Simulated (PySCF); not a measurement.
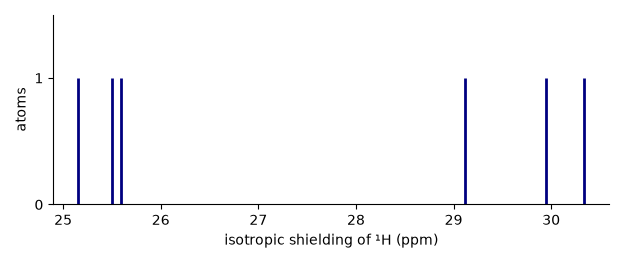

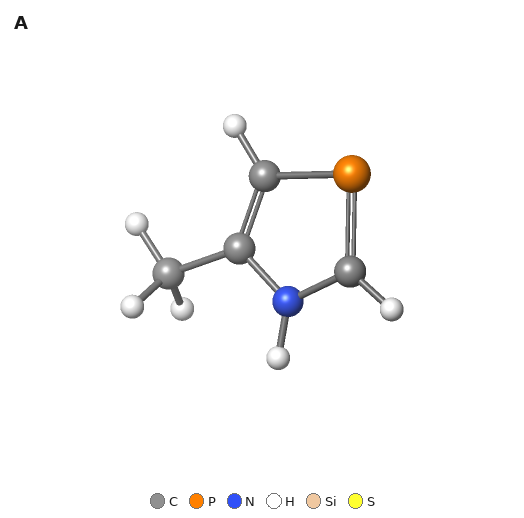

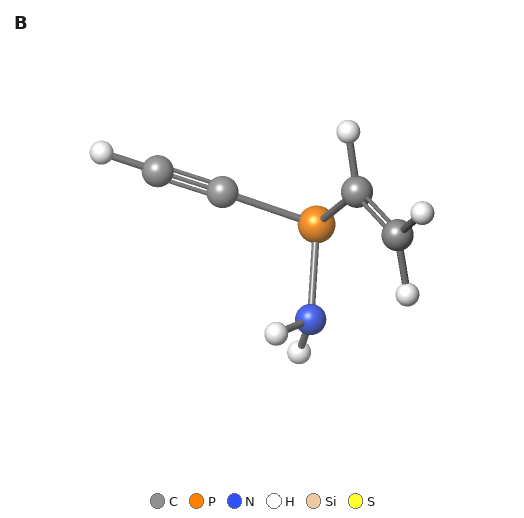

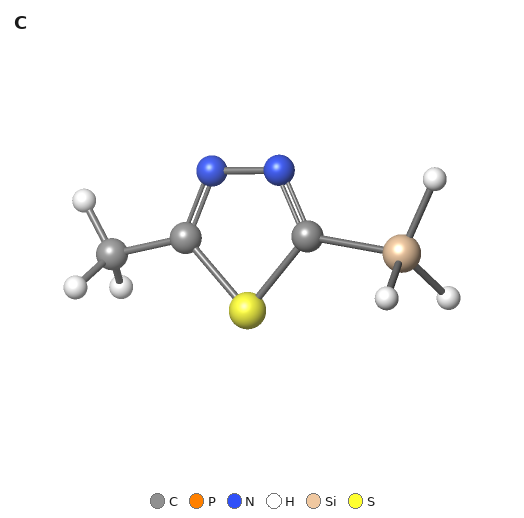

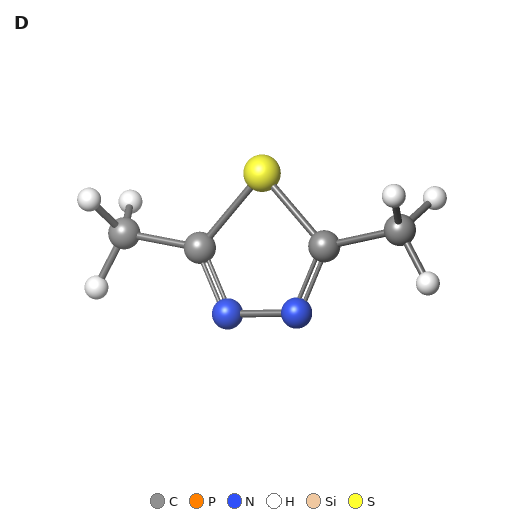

The sticks are computed shieldings of one of the molecules, for one fixed geometry (GFN2-xTB) with near-equal lines merged to their mean. Low shielding means a high chemical shift. Method: GIAO PBE0/pcSseg-1 NMR shielding, non-relativistic, gas phase (PySCF 2.14.0).

Match the spectrum to a structure.

Answer. B, `C#CP(N)C=C`. Its 6 H atoms give lines at 25.16, 25.50, 25.59, 29.12, 29.95, 30.34 ppm.

The geometry is semi-empirical. Around P, Si such bond lengths and angles can be off by a tenth of an ångström or more and by several degrees, and values that hang on the shape move with them.

Timing: 4 timed runs behind this (PBE0/pcSseg-1 NMR shielding; inputs of 12 to 13 atoms) took 29 to 51 s of wall time each, on one thread (processor not recorded).
